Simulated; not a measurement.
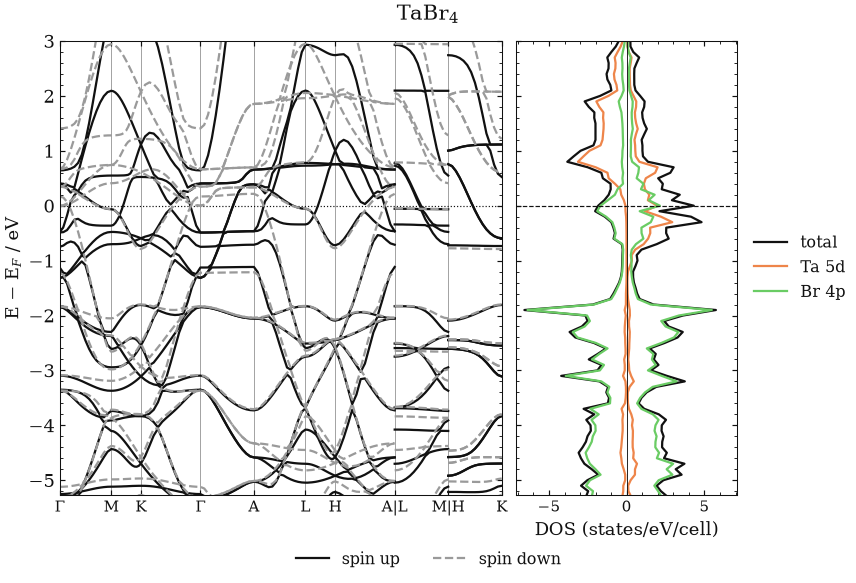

Band structure and density of states of TaBr₄, space group P6/mmm (No. 191), 5 atoms in the cell. Method: DFT PBE, scalar-relativistic, plane waves, PAW, spin-polarised, 6×6×8 k mesh, 420 eV cutoff. Energies are counted from the Fermi level. The partial curves are projected on Löwdin-orthogonalised atomic shells. Spin-down states are drawn negative.

A metal: 3 spin-up and 2 spin-down bands cross the Fermi level along this path. Bands cross the Fermi level on every line of the path. The density of states at the Fermi level is about 4.9 per eV and cell (mean within 0.25 eV), or 0.99 per atom. By projected weight, the states within 0.3 eV of the Fermi level are Br 4p (60 %) and Ta 5d (40 %).

The structure is an invented one, so it need not be a known or stable phase. Spin-orbit coupling is left out, which matters for Ta.

Timing: the run behind this (5 atoms in its input, 3 SCF iterations) took 1.8 min of wall time on one thread of Arm Neoverse V1, with a peak memory of 0.81 GiB. The host was shared, and the program was a development build.
